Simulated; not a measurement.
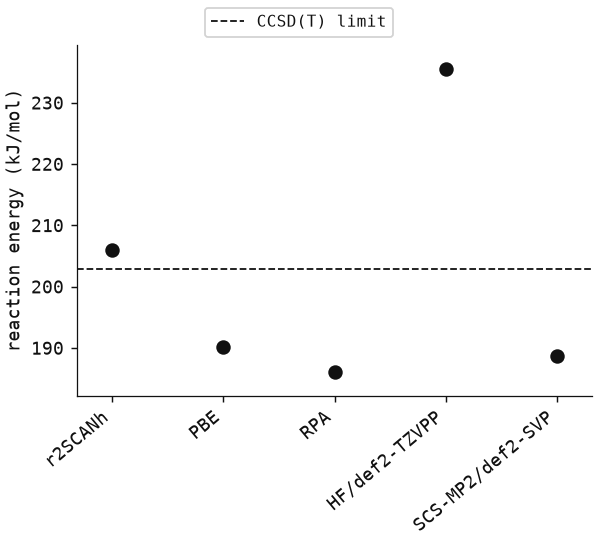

Electronic reaction energy of LiCl ([Li][Cl]) + C₂H₇N (CNC) → C₂H₆LiN ([Li][N](C)C) + HCl (Cl) (SMILES in brackets) at several levels (functionals in def2-TZVPP unless a basis is named), isolated molecules at PBE0-D4 triple-zeta geometries, minima by their frequencies, no zero-point or thermal terms. The line is frozen-core CCSD(T) at the basis limit (MP2 extrapolated from triple and quadruple zeta, plus CCSD(T) less MP2 in a smaller set). RPA holds a correlation term that converges slowly with the basis, so part of the distance to the limit is basis error. The distance of SCS-MP2/def2-SVP to the limit includes basis error. The limit lies 6.8 kJ/mol from CCSD(T)/def2-TZVPP, so the line itself is uncertain by a part of that.

> What range do the values span, the line included?

From 186.1 kJ/mol (RPA) to 235.4 kJ/mol (HF/def2-TZVPP).

> Give the values.

| level | kJ/mol | less CCSD(T) limit |
| --- | --- | --- |
| r2SCANh | 206.0 | 3.2 |
| PBE | 190.2 | −12.7 |
| RPA | 186.1 | −16.7 |
| HF/def2-TZVPP | 235.4 | 32.6 |
| SCS-MP2/def2-SVP | 188.7 | −14.1 |
| CCSD(T) limit | 202.9 | 0.0 |

Note: outer-core shells are correlated without core-valence functions, which makes the correlated values less sure.
